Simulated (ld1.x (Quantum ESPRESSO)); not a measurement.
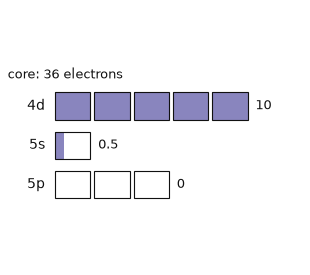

The valence shells of the reference configuration: a box for each of the 2l + 1 orbitals, shaded by the share of the shell that is filled, with the electron count at the right.

**Pseudopotential generation: Ag (part 1 of 2)**

Silver (Ag, Z = 47), core [Kr], reference valence 4d10 5s0.5 5p0 (an ion of charge +0.5), valence charge 11. Computed at this level: ultrasoft potential, PBEsol, fully relativistic, made with ld1.x (Quantum ESPRESSO) 7.5.

**Input file**
```
 &input
   title='Ag', zed=47., rel=2, dft='PBESOL', iswitch=3,
   config='[Kr] 4d10 4f-2 5s0.5 5p0', rel_dist='average',
   nld=7, rlderiv=2.65, eminld=-3.0, emaxld=5.0, deld=0.02
 /
 &inputp
   pseudotype=3, tm=.true., lloc=-1, rcloc=1.60,
   nlcc=.false.,
   which_augfun='PSQ', rmatch_augfun=1.55,
   file_pseudopw='Ag.UPF', file_wfcaegen='ae.wfc', file_wfcncgen='nc.wfc', file_beta='beta', file_chi='chi', file_wfcusgen='us.wfc'
 /
8
5S  1  0   0.50   0.00  1.80  2.40  0.0
5S  1  0   0.00   1.15  1.80  2.40  0.0
5P  2  1   0.00   0.00  2.30  2.45  0.0
5P  2  1   0.00   1.55  2.30  2.45  0.0
4D  3  2  10.00   0.00  1.45  1.90  0.0
4D  3  2   0.00   0.10  1.45  1.90  0.0
4F  4  3  -2.00  -0.20  2.20  2.35  0.0
4F  4  3  -2.00   0.15  2.20  2.35  0.0
 &test
   configts(1)='4d10 5s0.5 5p0'
 /
```

**Input of the test run**
```
 &input
   title='Ag', zed=47., rel=2, dft='PBESOL', iswitch=2,
   config='[Kr] 4d10 4f-2 5s0.5 5p0', rel_dist='average'
 /
 &test
   file_pseudo='Ag.UPF', nconf=8,
   configts(1)='4d10 5s0.5 5p0',
   configts(2)='4d10 5s1 5p0',
   configts(3)='4d10 5s0 5p0',
   configts(4)='4d9 5s0 5p0',
   configts(5)='4d8 5s0 5p0',
   configts(6)='4d9 5s2 5p0',
   configts(7)='4d9 5s1 5p0',
   configts(8)='4d10 5s0 5p1'
 /
```

Hardware: 1 CPU thread, shared host.

Launched with:
```bash
ld1.x < Ag.in > Ag.out
```

**Log**
```
     Program LD1 v.7.5
     --------------------------- All-electron run ----------------------------

     Ag
     dirac relativistic calculation

     atomic number is 47.00
     dft =PBESOL   lsd =0 sic =0 latt =0  beta=0.20 tr2=1.0E-14
     Exchange-correlation= PBESOL
                           (   1   4  10   8   0   0   0)
     mesh =1237 r(mesh) =  99.46963 a.u. xmin = -7.00 dx = 0.01250
     1 Ry =  13.60569312 eV, c = 137.03599908

     n l j   nl                  e(Ry)          e(Ha)          e(eV)
     Spin orbit split results
     1 0 0.5 1S 1( 2.00)     -1859.9088      -929.9544    -25305.3483
     2 0 0.5 2S 1( 2.00)      -274.0329      -137.0164     -3728.4070
     2 1 0.5 2P 1( 2.00)      -254.7144      -127.3572     -3465.5655
     2 1 1.5 2P 1( 4.00)      -241.8390      -120.9195     -3290.3872
     3 0 0.5 3S 1( 2.00)       -50.4551       -25.2276      -686.4768
     3 1 0.5 3P 1( 2.00)       -42.7707       -21.3854      -581.9253
     3 1 1.5 3P 1( 4.00)       -40.4984       -20.2492      -551.0090
     4 0 0.5 4S 1( 2.00)        -7.2646        -3.6323       -98.8398
     4 1 0.5 4P 1( 2.00)        -4.8471        -2.4236       -65.9487
     4 1 1.5 4P 1( 4.00)        -4.4721        -2.2360       -60.8458
     3 2 1.5 3D 1( 4.00)       -26.8829       -13.4415      -365.7610
     3 2 2.5 3D 1( 6.00)       -26.4252       -13.2126      -359.5327
     4 2 1.5 4D 1( 4.00)        -0.8615        -0.4307       -11.7213
     4 2 2.5 4D 1( 6.00)        -0.8202        -0.4101       -11.1588
     5 0 0.5 5S 1( 0.50)        -0.5665        -0.2833        -7.7077
     5 1 0.5 5P 1( 0.00)        -0.2489        -0.1245        -3.3869
     5 1 1.5 5P 1( 0.00)        -0.2347        -0.1173        -3.1926
     Averaged results
     1 0     1S 1( 2.00)     -1859.9088      -929.9544    -25305.3483
     2 0     2S 1( 2.00)      -274.0329      -137.0164     -3728.4070
     2 1     2P 1( 6.00)      -246.1308      -123.0654     -3348.7800
     3 0     3S 1( 2.00)       -50.4551       -25.2276      -686.4768
     3 1     3P 1( 6.00)       -41.2558       -20.6279      -561.3144
     4 0     4S 1( 2.00)        -7.2646        -3.6323       -98.8398
     4 1     4P 1( 6.00)        -4.5971        -2.2986       -62.5468
     3 2     3D 1(10.00)       -26.6083       -13.3041      -362.0240
     4 2     4D 1(10.00)        -0.8367        -0.4183       -11.3838
     5 0     5S 1( 0.50)        -0.5665        -0.2833        -7.7077
     5 1     5P 1( 0.00)        -0.2394        -0.1197        -3.2574

     final scf error:  5.3E-15 reached in  27 iterations

     Etot =  -10629.197674 Ry,   -5314.598837 Ha, -144617.601699 eV

     Ekin =   11123.134182 Ry,    5561.567091 Ha,  151337.950249 eV
     Encl =  -25770.260646 Ry,  -12885.130323 Ha, -350622.258050 eV
     Eh   =    4311.512165 Ry,    2155.756082 Ha,   58661.111408 eV
     Exc  =    -293.583375 Ry,    -146.791688 Ha,   -3994.405306 eV

     normalization and overlap integrals

     s(1S/1S) =  1.000000  <r> =   0.0311  <r2> =    0.0013  r(max) =   0.0202
     s(2S/2S) =  1.000000  <r> =   0.1346  <r2> =    0.0214  r(max) =   0.1136
     s(2P/2P) =  1.000000  <r> =   0.1141  <r2> =    0.0160  r(max) =   0.0885
     s(2P/2P) =  1.000000  <r> =   0.1192  <r2> =    0.0173  r(max) =   0.0930
     s(3S/3S) =  1.000000  <r> =   0.3685  <r2> =    0.1555  r(max) =   0.3328
     s(3P/3P) =  1.000000  <r> =   0.3602  <r2> =    0.1509  r(max) =   0.3206
     s(3P/3P) =  1.000000  <r> =   0.3711  <r2> =    0.1600  r(max) =   0.3287
     s(4S/4S) =  1.000000  <r> =   0.9122  <r2> =    0.9440  r(max) =   0.8186
     s(4P/4P) =  1.000000  <r> =   0.9798  <r2> =    1.1020  r(max) =   0.8606
     s(4P/4P) =  1.000000  <r> =   1.0118  <r2> =    1.1757  r(max) =   0.8824
     s(3D/3D) =  1.000000  <r> =   0.3439  <r2> =    0.1410  r(max) =   0.2725
     s(3D/3D) =  1.000000  <r> =   0.3474  <r2> =    0.1437  r(max) =   0.2759
     s(4D/4D) =  1.000000  <r> =   1.3892  <r2> =    2.3804  r(max) =   1.0252
     s(4D/4D) =  1.000000  <r> =   1.4132  <r2> =    2.4693  r(max) =   1.0381
     s(5S/5S) =  1.000000  <r> =   2.9512  <r2> =   10.0314  r(max) =   2.4287
     s(5P/5P) =  1.000000  <r> =   4.1042  <r2> =   19.7941  r(max) =   3.1974
     s(5P/5P) =  1.000000  <r> =   4.2666  <r2> =   21.3647  r(max) =   3.3196

     ------------------------ End of All-electron run ------------------------

     --------------------- Generating US pseudopotential ---------------------

      Generating local potential from pseudized AE potential:
      Matching radius rcloc =   1.6000

      Local pseudo, rcloc= 1.608 Estimated cut-off energy=     9.66 Ry

     Fully relativistic calculation: |psi|^2

     Wfc 5S LC norm =  0.99995713 SC norm =  0.00004039 missing  0.00000248

     Wfc 5P LC norm =  0.99997929 SC norm =  0.00002044 missing  0.00000027

     Wfc 5P LC norm =  0.99998095 SC norm =  0.00001538 missing  0.00000367

     Wfc 4D LC norm =  0.99979057 SC norm =  0.00020940 missing  0.00000003

     Wfc 4D LC norm =  0.99979644 SC norm =  0.00020255 missing  0.00000101
      Wfc-us  5S rcutus= 2.399  Estimated cut-off energy=     7.70 Ry
      Wfc-us  5S rcutus= 2.399  Estimated cut-off energy=    10.92 Ry
      Wfc-us  5P rcutus= 2.459  Estimated cut-off energy=    11.81 Ry
      Wfc-us  5P rcutus= 2.459  Estimated cut-off energy=    11.71 Ry
      Wfc-us  5P rcutus= 2.459  Estimated cut-off energy=    14.79 Ry
      Wfc-us  5P rcutus= 2.459  Estimated cut-off energy=    14.46 Ry
      Wfc-us  4D rcutus= 1.915  Estimated cut-off energy=    32.01 Ry
      Wfc-us  4D rcutus= 1.915  Estimated cut-off energy=    31.96 Ry
      Wfc-us  4D rcutus= 1.915  Estimated cut-off energy=    45.30 Ry
      Wfc-us  4D rcutus= 1.915  Estimated cut-off energy=    43.77 Ry
      Wfc-us  4F rcutus= 2.339  Estimated cut-off energy=    25.41 Ry
      Wfc-us  4F rcutus= 2.339  Estimated cut-off energy=    25.41 Ry
      Wfc-us  4F rcutus= 2.339  Estimated cut-off energy=    25.68 Ry
      Wfc-us  4F rcutus= 2.339  Estimated cut-off energy=    25.68 Ry

     Q pseudized with Bessel functions
     Expected ecutrho=     257.3420 due to l1=  3   l2=  3

     ------------------- End of pseudopotential generation -------------------

     --------------------------- All-electron run ----------------------------

     Ag
     dirac relativistic calculation

     atomic number is 47.00
     dft =PBESOL   lsd =0 sic =0 latt =0  beta=0.20 tr2=1.0E-14
     Exchange-correlation= PBESOL
                           (   1   4  10   8   0   0   0)
     mesh =1237 r(mesh) =  99.46963 a.u. xmin = -7.00 dx = 0.01250
     1 Ry =  13.60569312 eV, c = 137.03599908

     n l j   nl                  e(Ry)          e(Ha)          e(eV)
     Spin orbit split results
     1 0 0.5 1S 1( 2.00)     -1859.9088      -929.9544    -25305.3483
     2 0 0.5 2S 1( 2.00)      -274.0329      -137.0164     -3728.4070
     2 1 0.5 2P 1( 2.00)      -254.7144      -127.3572     -3465.5655
     2 1 1.5 2P 1( 4.00)      -241.8390      -120.9195     -3290.3872
     3 0 0.5 3S 1( 2.00)       -50.4551       -25.2276      -686.4768
     3 1 0.5 3P 1( 2.00)       -42.7707       -21.3854      -581.9253
     3 1 1.5 3P 1( 4.00)       -40.4984       -20.2492      -551.0090
     4 0 0.5 4S 1( 2.00)        -7.2646        -3.6323       -98.8398
     4 1 0.5 4P 1( 2.00)        -4.8471        -2.4236       -65.9487
     4 1 1.5 4P 1( 4.00)        -4.4721        -2.2360       -60.8458
     3 2 1.5 3D 1( 4.00)       -26.8829       -13.4415      -365.7610
     3 2 2.5 3D 1( 6.00)       -26.4252       -13.2126      -359.5327
     4 2 1.5 4D 1( 4.00)        -0.8615        -0.4307       -11.7213
     4 2 2.5 4D 1( 6.00)        -0.8202        -0.4101       -11.1588
     5 0 0.5 5S 1( 0.50)        -0.5665        -0.2833        -7.7077
     5 1 0.5 5P 1( 0.00)        -0.2489        -0.1245        -3.3869
     5 1 1.5 5P 1( 0.00)        -0.2347        -0.1173        -3.1926
     Averaged results
     1 0     1S 1( 2.00)     -1859.9088      -929.9544    -25305.3483
     2 0     2S 1( 2.00)      -274.0329      -137.0164     -3728.4070
     2 1     2P 1( 6.00)      -246.1308      -123.0654     -3348.7800
     3 0     3S 1( 2.00)       -50.4551       -25.2276      -686.4768
     3 1     3P 1( 6.00)       -41.2558       -20.6279      -561.3144
     4 0     4S 1( 2.00)        -7.2646        -3.6323       -98.8398
     4 1     4P 1( 6.00)        -4.5971        -2.2986       -62.5468
     3 2     3D 1(10.00)       -26.6083       -13.3041      -362.0240
     4 2     4D 1(10.00)        -0.8367        -0.4183       -11.3838
     5 0     5S 1( 0.50)        -0.5665        -0.2833        -7.7077
     5 1     5P 1( 0.00)        -0.2394        -0.1197        -3.2574

     final scf error:  5.3E-15 reached in  27 iterations

     Etot =  -10629.197674 Ry,   -5314.598837 Ha, -144617.601699 eV

     Ekin =   11123.134182 Ry,    5561.567091 Ha,  151337.950249 eV
     Encl =  -25770.260646 Ry,  -12885.130323 Ha, -350622.258050 eV
     Eh   =    4311.512165 Ry,    2155.756082 Ha,   58661.111408 eV
     Exc  =    -293.583375 Ry,    -146.791688 Ha,   -3994.405306 eV

     normalization and overlap integrals

     s(1S/1S) =  1.000000  <r> =   0.0311  <r2> =    0.0013  r(max) =   0.0202
     s(2S/2S) =  1.000000  <r> =   0.1346  <r2> =    0.0214  r(max) =   0.1136
     s(2P/2P) =  1.000000  <r> =   0.1141  <r2> =    0.0160  r(max) =   0.0885
     s(2P/2P) =  1.000000  <r> =   0.1192  <r2> =    0.0173  r(max) =   0.0930
     s(3S/3S) =  1.000000  <r> =   0.3685  <r2> =    0.1555  r(max) =   0.3328
     s(3P/3P) =  1.000000  <r> =   0.3602  <r2> =    0.1509  r(max) =   0.3206
     s(3P/3P) =  1.000000  <r> =   0.3711  <r2> =    0.1600  r(max) =   0.3287
     s(4S/4S) =  1.000000  <r> =   0.9122  <r2> =    0.9440  r(max) =   0.8186
     s(4P/4P) =  1.000000  <r> =   0.9798  <r2> =    1.1020  r(max) =   0.8606
     s(4P/4P) =  1.000000  <r> =   1.0118  <r2> =    1.1757  r(max) =   0.8824
     s(3D/3D) =  1.000000  <r> =   0.3439  <r2> =    0.1410  r(max) =   0.2725
     s(3D/3D) =  1.000000  <r> =   0.3474  <r2> =    0.1437  r(max) =   0.2759
     s(4D/4D) =  1.000000  <r> =   1.3892  <r2> =    2.3804  r(max) =   1.0252
     s(4D/4D) =  1.000000  <r> =   1.4132  <r2> =    2.4693  r(max) =   1.0381
     s(5S/5S) =  1.000000  <r> =   2.9512  <r2> =   10.0314  r(max) =   2.4287
     s(5P/5P) =  1.000000  <r> =   4.1042  <r2> =   19.7941  r(max) =   3.1974
     s(5P/5P) =  1.000000  <r> =   4.2666  <r2> =   21.3647  r(max) =   3.3196

     ------------------------ End of All-electron run ------------------------

     Computing logarithmic derivative in   2.63431
     Computing logarithmic derivative in   2.63431
     Computing the partial wave expansion
     R is outside the sphere for l=    0 j= 0.50
     R is outside the sphere for l=    0 j= 0.50
     R is outside the sphere for l=    1 j= 0.50
     R is outside the sphere for l=    1 j= 0.50
     R is outside the sphere for l=    1 j= 1.50
     R is outside the sphere for l=    1 j= 1.50
     R is outside the sphere for l=    2 j= 1.50
     R is outside the sphere for l=    2 j= 1.50
     R is outside the sphere for l=    2 j= 2.50
     R is outside the sphere for l=    2 j= 2.50
     R is outside the sphere for l=    3 j= 2.50
     R is outside the sphere for l=    3 j= 2.50
     R is outside the sphere for l=    3 j= 3.50
     R is outside the sphere for l=    3 j= 3.50

     ---------------------- Testing the pseudopotential ----------------------

     Ag
     dirac relativistic calculation

     atomic number is 47.00   valence charge is 11.00
     dft =PBESOL   lsd =0 sic =0 latt =0  beta=0.20 tr2=1.0E-14
     mesh =1237 r(mesh) =  99.46963 xmin = -7.00 dx = 0.01250

     n l  j  nl             e AE (Ry)       e PS (Ry)    De AE-PS (Ry)
     3 2 1.5 4D   1( 4.00)       -0.86150       -0.86150       -0.00000
     3 2 2.5 4D   1( 6.00)       -0.82016       -0.82016        0.00000
     1 0 0.5 5S   1( 0.50)       -0.56650       -0.56650        0.00000
     2 1 0.5 5P   1( 0.00)       -0.24894       -0.24893       -0.00000
     2 1 1.5 5P   1( 0.00)       -0.23465       -0.23465        0.00000

     eps = 5.6E-15  iter =  4

     Etot =  -10629.197674 Ry,   -5314.598837 Ha, -144617.601699 eV
     Etotps =   -74.108529 Ry,     -37.054265 Ha,   -1008.297907 eV

     Ekin =      32.169457 Ry,      16.084728 Ha,     437.687758 eV
     Encl =    -186.111808 Ry,     -93.055904 Ha,   -2532.180150 eV
     Ehrt =      68.851950 Ry,      34.425975 Ha,     936.778502 eV
     Ecxc =     -11.088672 Ry,      -5.544336 Ha,    -150.869072 eV
     Epseu=      22.070544 Ry,      11.035272 Ha,     300.285055 eV

     ---------------------- End of pseudopotential test ----------------------
```

**Output of the test run (extracts)**
```
     ---------------------- Testing the pseudopotential ----------------------

     Ag
     dirac relativistic calculation

     atomic number is 47.00   valence charge is 11.00
     dft =PBESOL   lsd =0 sic =0 latt =0  beta=0.20 tr2=1.0E-14
     mesh =1237 r(mesh) =  99.46963 xmin = -7.00 dx = 0.01250

     n l  j  nl             e AE (Ry)       e PS (Ry)    De AE-PS (Ry)
     3 2 1.5 4D   1( 4.00)       -0.86150       -0.86150       -0.00000
     3 2 2.5 4D   1( 6.00)       -0.82016       -0.82016        0.00000
     1 0 0.5 5S   1( 0.50)       -0.56650       -0.56650        0.00000
     2 1 0.5 5P   1( 0.00)       -0.24894       -0.24893       -0.00000
     2 1 1.5 5P   1( 0.00)       -0.23465       -0.23465        0.00000

     eps = 9.0E-16  iter =  4

     Etot =  -10629.197674 Ry,   -5314.598837 Ha, -144617.601699 eV
     Etotps =   -74.108530 Ry,     -37.054265 Ha,   -1008.297915 eV

     Ekin =      32.169456 Ry,      16.084728 Ha,     437.687751 eV
     Encl =    -186.111809 Ry,     -93.055904 Ha,   -2532.180154 eV
     Ehrt =      68.851950 Ry,      34.425975 Ha,     936.778505 eV
     Ecxc =     -11.088672 Ry,      -5.544336 Ha,    -150.869072 eV
     Epseu=      22.070544 Ry,      11.035272 Ha,     300.285055 eV

     ---------------------- End of pseudopotential test ----------------------

     ---------------------- Testing the pseudopotential ----------------------

     Ag
     dirac relativistic calculation

     atomic number is 47.00   valence charge is 11.00
     dft =PBESOL   lsd =0 sic =0 latt =0  beta=0.20 tr2=1.0E-14
     mesh =1237 r(mesh) =  99.46963 xmin = -7.00 dx = 0.01250

     n l  j  nl             e AE (Ry)       e PS (Ry)    De AE-PS (Ry)
     3 2 1.5 4D   1( 4.00)       -0.57272       -0.57278        0.00006
     3 2 2.5 4D   1( 6.00)       -0.53170       -0.53178        0.00008
     1 0 0.5 5S   1( 1.00)       -0.32498       -0.32549        0.00051
     2 1 0.5 5P   1( 0.00)       -0.05511       -0.05527        0.00016
     2 1 1.5 5P   1( 0.00)       -0.04665       -0.04679        0.00013

     eps = 2.1E-16  iter = 10

     Etot =  -10629.419703 Ry,   -5314.709852 Ha, -144620.622561 eV
     Etotps =   -74.330719 Ry,     -37.165359 Ha,   -1011.320947 eV
     dEtot_ae =      -0.222029 Ry
     dEtot_ps =      -0.222189 Ry,   Delta E=       0.000159 Ry

     Ekin =      32.004345 Ry,      16.002173 Ha,     435.441299 eV
     Encl =    -189.242406 Ry,     -94.621203 Ha,   -2574.774096 eV
     Ehrt =      71.971929 Ry,      35.985964 Ha,     979.227975 eV
     Ecxc =     -11.256020 Ry,      -5.628010 Ha,    -153.145947 eV
     Epseu=      22.191433 Ry,      11.095716 Ha,     301.929822 eV

     ---------------------- End of pseudopotential test ----------------------

     ---------------------- Testing the pseudopotential ----------------------

     Ag
     dirac relativistic calculation

     atomic number is 47.00   valence charge is 11.00
     dft =PBESOL   lsd =0 sic =0 latt =0  beta=0.20 tr2=1.0E-14
     mesh =1237 r(mesh) =  99.46963 xmin = -7.00 dx = 0.01250

     n l  j  nl             e AE (Ry)       e PS (Ry)    De AE-PS (Ry)
     3 2 1.5 4D   1( 4.00)       -1.17492       -1.17439       -0.00053
     3 2 2.5 4D   1( 6.00)       -1.13317       -1.13262       -0.00055
     1 0 0.5 5S   1( 0.00)       -0.82559       -0.82406       -0.00153
     2 1 0.5 5P   1( 0.00)       -0.46713       -0.46610       -0.00103
     2 1 1.5 5P   1( 0.00)       -0.44740       -0.44645       -0.00096

     eps = 7.8E-15  iter =  9

     Etot =  -10628.850270 Ry,   -5314.425135 Ha, -144612.875024 eV
     Etotps =   -73.761456 Ry,     -36.880728 Ha,   -1003.575734 eV
     dEtot_ae =       0.347404 Ry
     dEtot_ps =       0.347074 Ry,   Delta E=       0.000330 Ry

     Ekin =      32.349324 Ry,      16.174662 Ha,     440.134974 eV
     Encl =    -182.697125 Ry,     -91.348563 Ha,   -2485.721018 eV
     Ehrt =      65.604922 Ry,      32.802461 Ha,     892.600436 eV
     Ecxc =     -10.913342 Ry,      -5.456671 Ha,    -148.483577 eV
     Epseu=      21.894765 Ry,      10.947382 Ha,     297.893451 eV

     ---------------------- End of pseudopotential test ----------------------

     ---------------------- Testing the pseudopotential ----------------------

     Ag
     dirac relativistic calculation

     atomic number is 47.00   valence charge is 11.00
     dft =PBESOL   lsd =0 sic =0 latt =0  beta=0.20 tr2=1.0E-14
     mesh =1237 r(mesh) =  99.46963 xmin = -7.00 dx = 0.01250

     n l  j  nl             e AE (Ry)       e PS (Ry)    De AE-PS (Ry)
     3 2 1.5 4D   1( 3.60)       -2.15010       -2.15248        0.00238
     3 2 2.5 4D   1( 5.40)       -2.10460       -2.10684        0.00224
     1 0 0.5 5S   1( 0.00)       -1.52179       -1.51880       -0.00298
     2 1 0.5 5P   1( 0.00)       -1.06603       -1.06358       -0.00245
     2 1 1.5 5P   1( 0.00)       -1.03228       -1.26096        0.22868  !

     eps = 1.7E-15  iter =  9

     Etot =  -10627.224872 Ry,   -5313.612436 Ha, -144590.760362 eV
     Etotps =   -72.135479 Ry,     -36.067740 Ha,    -981.453193 eV
     dEtot_ae =       1.972802 Ry
     dEtot_ps =       1.973051 Ry,   Delta E=      -0.000249 Ry

     Ekin =      30.937374 Ry,      15.468687 Ha,     420.924421 eV
     Encl =    -170.703455 Ry,     -85.351727 Ha,   -2322.538823 eV
     Ehrt =      56.065102 Ry,      28.032551 Ha,     762.804573 eV
     Ecxc =     -10.015218 Ry,      -5.007609 Ha,    -136.263988 eV
     Epseu=      21.580718 Ry,      10.790359 Ha,     293.620624 eV

     ---------------------- End of pseudopotential test ----------------------

     ---------------------- Testing the pseudopotential ----------------------

     Ag
     dirac relativistic calculation

     atomic number is 47.00   valence charge is 11.00
     dft =PBESOL   lsd =0 sic =0 latt =0  beta=0.20 tr2=1.0E-14
     mesh =1237 r(mesh) =  99.46963 xmin = -7.00 dx = 0.01250

     n l  j  nl             e AE (Ry)       e PS (Ry)    De AE-PS (Ry)
     3 2 1.5 4D   1( 3.20)       -3.24262       -3.25210        0.00948  !
     3 2 2.5 4D   1( 4.80)       -3.19324       -3.20239        0.00914  !
     1 0 0.5 5S   1( 0.00)       -2.30112       -2.29839       -0.00273
     2 1 0.5 5P   1( 0.00)       -1.76146       -1.75942       -0.00204
     2 1 1.5 5P   1( 0.00)       -1.71374       -1.69092       -0.02281  !

     eps = 2.0E-15  iter = 12

     Etot =  -10624.565732 Ry,   -5312.282866 Ha, -144554.580919 eV
     Etotps =   -69.470918 Ry,     -34.735459 Ha,    -945.199994 eV
     dEtot_ae =       4.631942 Ry
     dEtot_ps =       4.637612 Ry,   Delta E=      -0.005670 Ry

     Ekin =      29.099396 Ry,      14.549698 Ha,     395.917452 eV
     Encl =    -156.910768 Ry,     -78.455384 Ha,   -2134.879756 eV
     Ehrt =      46.427659 Ry,      23.213830 Ha,     631.680484 eV
     Ecxc =      -8.986634 Ry,      -4.493317 Ha,    -122.269379 eV
     Epseu=      20.899428 Ry,      10.449714 Ha,     284.351205 eV

     ---------------------- End of pseudopotential test ----------------------
```

(Continued in part 2.) Outcome of the run: generated, with a ghost state.

Timing: the run behind this needed 2.9 s of wall time on one thread (processor not recorded).
